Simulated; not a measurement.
# GeCl₂: crystal structure

GeCl₂ in the orthorhombic space group Pmmn, with a = 4.337 Å, b = 6.639 Å and c = 5.659 Å. This is the relaxed structure, by PBEsol.

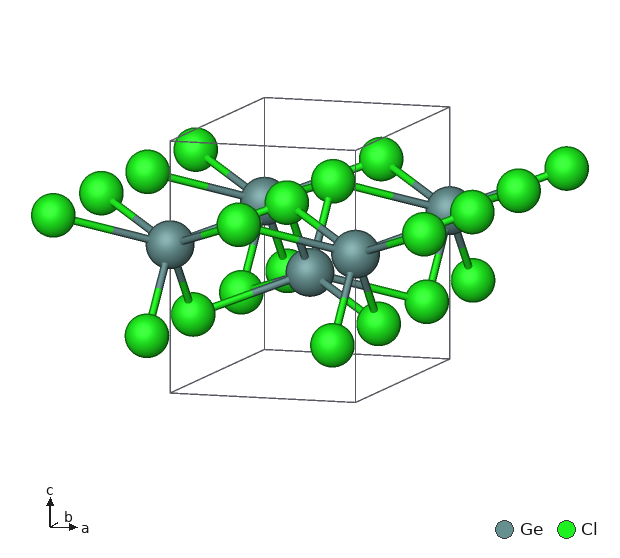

The frame is the conventional cell. Atoms beyond the cell are drawn where they complete the neighbours of those inside.

## Read from the plot

1. By how many Cl atoms is Ge surrounded, and in which shape?
2. And seen from Cl: to which atoms is it bound?
3. Which formula do these two numbers give?

## Answers

1. Six Cl, at the corners of a distorted trigonal prism, two at 2.43 Å and four at 2.86 Å.
2. To three Ge.
3. Each Ge has 6 bonds to Cl and each Cl has 3 to Ge, so there are 6/3 = 2 Cl for each Ge: GeCl₂.

The structure was constructed for the calculation and doesn't come from an experiment.

Run time: 26 s on 4 threads of Arm Neoverse V2, shared host (cell relaxation, PBEsol, GeCl2, 6 atoms, k-mesh 6×4×4, cutoff 420 eV).
